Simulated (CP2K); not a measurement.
# C3H8O (methoxyethane): GFN1-xTB

Aim: the energy change on altering one bond length of C3H8O (methoxyethane) at GFN1-xTB, from 2 runs. 

Program for the calculation: CP2K 2026.2.

3 further runs of the same task are left out: 3 set aside as unsound or not needed.

## (1) The molecule

C3H8O: 12 atoms, total charge 0, spin state singlet. SMILES: `CCOC`. Geometry: relaxed at PBE0-D4/def2-TZVP. This is one conformer, not always the lowest.

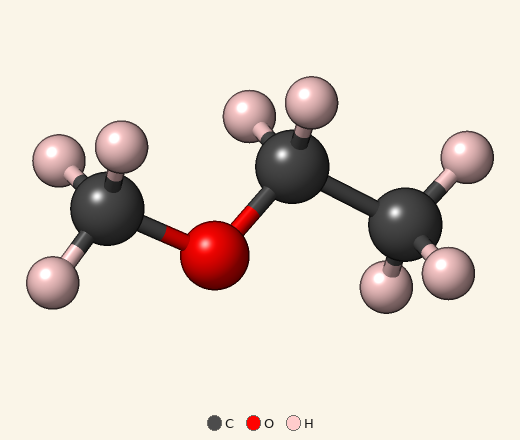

The structure, seen from a chosen angle (carbon dark grey, oxygen red, hydrogen pink).

## (2) The energy at GFN1-xTB

Contents of molecule.pdb:

```
HETATM    1 C    MOL A   1      -1.552   0.504   0.734  1.00  0.00           C
HETATM    2 C    MOL A   1      -0.424  -0.308   0.152  1.00  0.00           C
HETATM    3 O    MOL A   1       0.626   0.557  -0.198  1.00  0.00           O
HETATM    4 C    MOL A   1       1.717  -0.124  -0.747  1.00  0.00           C
HETATM    5 H    MOL A   1      -1.914   1.234   0.007  1.00  0.00           H
HETATM    6 H    MOL A   1      -1.218   1.043   1.623  1.00  0.00           H
HETATM    7 H    MOL A   1      -2.384  -0.146   1.014  1.00  0.00           H
HETATM    8 H    MOL A   1      -0.764  -0.863  -0.737  1.00  0.00           H
HETATM    9 H    MOL A   1      -0.068  -1.054   0.880  1.00  0.00           H
HETATM   10 H    MOL A   1       2.482   0.614  -0.989  1.00  0.00           H
HETATM   11 H    MOL A   1       2.138  -0.853  -0.039  1.00  0.00           H
HETATM   12 H    MOL A   1       1.439  -0.660  -1.666  1.00  0.00           H
END
```

Contents of job.inp:

```
&FORCE_EVAL
    METHOD QUICKSTEP
    &DFT
        &QS
            METHOD XTB
            EPS_DEFAULT 1.0E-10
            &XTB
                GFN_TYPE 1
                CHECK_ATOMIC_CHARGES F
            &END XTB
        &END QS
        &POISSON
            PERIODIC NONE
            POISSON_SOLVER ANALYTIC
        &END POISSON
        &SCF
            SCF_GUESS ATOMIC
            EPS_SCF 1.0E-07
            MAX_SCF 150
            ADDED_MOS 4
            &DIAGONALIZATION
                ALGORITHM STANDARD
            &END DIAGONALIZATION
            &MIXING
                METHOD BROYDEN_MIXING
                ALPHA 0.3
                NBUFFER 8
            &END MIXING
            &SMEAR ON
                METHOD FERMI_DIRAC
                ELECTRONIC_TEMPERATURE [K] 300
            &END SMEAR
        &END SCF
        &PRINT
            &MOMENTS
                PERIODIC F
                REFERENCE COM
                MAX_MOMENT 1
            &END MOMENTS
            &MO ON
                ENERGIES T
                OCCUPATION_NUMBERS T
                NDIGITS 6
                &EACH
                    QS_SCF 0
                &END EACH
                ADD_LAST NUMERIC
            &END MO
            &HIRSHFELD OFF
            &END HIRSHFELD
        &END PRINT
    &END DFT
    &SUBSYS
        &CELL
            ABC 20.9 18.3 19.3
            PERIODIC NONE
        &END CELL
        &TOPOLOGY
            COORD_FILE_NAME molecule.pdb
            COORD_FILE_FORMAT PDB
            CONN_FILE_FORMAT OFF
            &CENTER_COORDINATES
            &END CENTER_COORDINATES
        &END TOPOLOGY
    &END SUBSYS
&END FORCE_EVAL

&GLOBAL
    PROJECT_NAME job
    RUN_TYPE ENERGY
    PRINT_LEVEL MEDIUM
&END GLOBAL
```

On the command line:

```sh
$ OMP_NUM_THREADS=1 cp2k.psmp -i job.inp -o job.out
```

Standard output:

```text
CP2K| version string:                                       CP2K version 2026.2
[...]
 GLOBAL| Method name                                                        CP2K
[...]
 GLOBAL| Run type                                                         ENERGY
[...]
                             - Atoms:                                         12
[...]
                             - Spherical basis functions:                     32
[...]
 Number of electrons:                                                         26
[...]
     1 NoMix/Diag. 0.30E+00    0.0     0.54681493       -15.2661794413 -1.53E+01
[...]
    23 Broy./Diag. 0.30E+00    0.0     0.00000003       -15.3568964204  3.19E-07
  *** SCF run converged in    23 steps ***
[...]
  Fermi energy:                                                -0.17131925294434
[...]
 TB_DIPOLE| Moment [Debye]         -0.05846888      -1.47714992      -0.14791051
 TB_DIPOLE| Derivative [a.u.]       0.00000000       0.00000000       0.00000000
[...]
 ENERGY| Total FORCE_EVAL ( QS ) energy [hartree]            -15.356896420433207
[...]
```

It took 0.36 s on 1 thread of Arm Neoverse V1, shared host.

## (3) The distorted shape

Contents of molecule.pdb:

```
HETATM    1 C    MOL A   1      -1.218   1.148   1.836  1.00  0.00           C
HETATM    2 C    MOL A   1      -0.090   0.335   1.255  1.00  0.00           C
HETATM    3 O    MOL A   1       0.961   1.200   0.905  1.00  0.00           O
HETATM    4 C    MOL A   1       2.052   0.519   0.355  1.00  0.00           C
HETATM    5 H    MOL A   1      -1.579   1.878   1.110  1.00  0.00           H
HETATM    6 H    MOL A   1      -0.884   1.686   2.726  1.00  0.00           H
HETATM    7 H    MOL A   1      -2.049   0.498   2.117  1.00  0.00           H
HETATM    8 H    MOL A   1      -0.430  -0.219   0.366  1.00  0.00           H
HETATM    9 H    MOL A   1       0.266  -0.411   1.983  1.00  0.00           H
HETATM   10 H    MOL A   1       2.817   1.258   0.114  1.00  0.00           H
HETATM   11 H    MOL A   1       2.473  -0.209   1.063  1.00  0.00           H
HETATM   12 H    MOL A   1       1.439  -0.660  -1.666  1.00  0.00           H
END
```

Contents of job.inp:

```
&GLOBAL
   PROJECT_NAME job
   RUN_TYPE ENERGY
   PRINT_LEVEL MEDIUM
&END

&FORCE_EVAL
   METHOD QS
   &DFT
      CHARGE 0
      MULTIPLICITY 1
      &QS
         METHOD XTB
         EPS_DEFAULT 1.0E-10
         &XTB
            GFN_TYPE 1
            CHECK_ATOMIC_CHARGES F
         &END
      &END
      &POISSON
         PERIODIC NONE
         POISSON_SOLVER ANALYTIC
      &END
      &SCF
         SCF_GUESS ATOMIC
         EPS_SCF 1.0E-07
         MAX_SCF 150
         ADDED_MOS 4
         &DIAGONALIZATION
            ALGORITHM STANDARD
         &END
         &MIXING
            METHOD BROYDEN_MIXING
            ALPHA 0.3
            NBUFFER 8
         &END
         &SMEAR ON
            METHOD FERMI_DIRAC
            ELECTRONIC_TEMPERATURE [K] 300
         &END
      &END
      &PRINT
         &MOMENTS
            PERIODIC F
            REFERENCE COM
            MAX_MOMENT 1
         &END
         &MO ON
            ENERGIES T
            OCCUPATION_NUMBERS T
            NDIGITS 6
            &EACH
               QS_SCF 0
            &END
            ADD_LAST NUMERIC
         &END
         &HIRSHFELD OFF
         &END
      &END
   &END
   &SUBSYS
      &CELL
         ABC [angstrom] 20.9 18.5 20.4
         PERIODIC NONE
      &END
      &TOPOLOGY
         COORD_FILE_NAME molecule.pdb
         COORD_FILE_FORMAT PDB
         CONN_FILE_FORMAT OFF
         &CENTER_COORDINATES
         &END
      &END
   &END
&END
```

On the command line:

```sh
$ OMP_NUM_THREADS=1 cp2k.psmp job.inp > job.out
```

Standard output:

```text
CP2K| version string:                                       CP2K version 2026.2
[...]
 GLOBAL| Method name                                                        CP2K
[...]
 GLOBAL| Run type                                                         ENERGY
[...]
                             - Atoms:                                         12
[...]
                             - Spherical basis functions:                     32
[...]
 Number of electrons:                                                         26
[...]
     1 NoMix/Diag. 0.30E+00    0.0     1.45485365       -15.0185940112 -1.50E+01
[...]
    77 Broy./Diag. 0.30E+00    0.0     0.00000004       -15.1895370699  8.70E-08
  *** SCF run converged in    77 steps ***
[...]
  Fermi energy:                                                -0.36872453060639
[...]
 TB_DIPOLE| Moment [Debye]         -0.44069676      -0.78543368       1.16586426
 TB_DIPOLE| Derivative [a.u.]       0.00000000       0.00000000       0.00000000
[...]
 ENERGY| Total FORCE_EVAL ( QS ) energy [hartree]            -15.189537069877064
[...]
```

It took 0.42 s on 1 thread of Arm Neoverse V1, shared host.

## (4) Outcome

Level: GFN1-xTB.

| quantity | value |
| --- | --- |
| first shape: total energy | -15.35690 Eh |
| first shape: dipole moment (from atomic charges alone) | 1.49 D |
| first shape: HOMO energy | -11.90 eV |
| first shape: LUMO energy | -3.77 eV |
| first shape: HOMO–LUMO gap | 8.14 eV |
| first shape: dispersion energy | -7.57 kJ/mol |
| distorted shape: total energy | -15.18954 Eh |
| distorted shape: dipole moment (from atomic charges alone) | 1.47 D |
| distorted shape: HOMO energy | -10.86 eV |
| distorted shape: LUMO energy | -9.21 eV |
| distorted shape: HOMO–LUMO gap | 1.64 eV |
| distorted shape: dispersion energy | -8.08 kJ/mol |
| energy change with the C4–H12 bond stretched from 1.100 to 2.419 Å | 4.554 eV |

**Reading.** One bond (distorted shape) is far stretched, which a spin-restricted single reference describes badly. With the C4–H12 bond stretched from 1.100 to 2.419 Å the energy rises by 4.55 eV (439 kJ/mol). The first shape isn't relaxed at this level, so the change isn't measured from a minimum. A restricted reference can't describe the breaking bond well at this length. The dipole (first shape) comes from point charges on the atoms alone, without atomic dipoles, so it is partial. The dipole (distorted shape) comes from point charges on the atoms alone, without atomic dipoles, so it is partial.
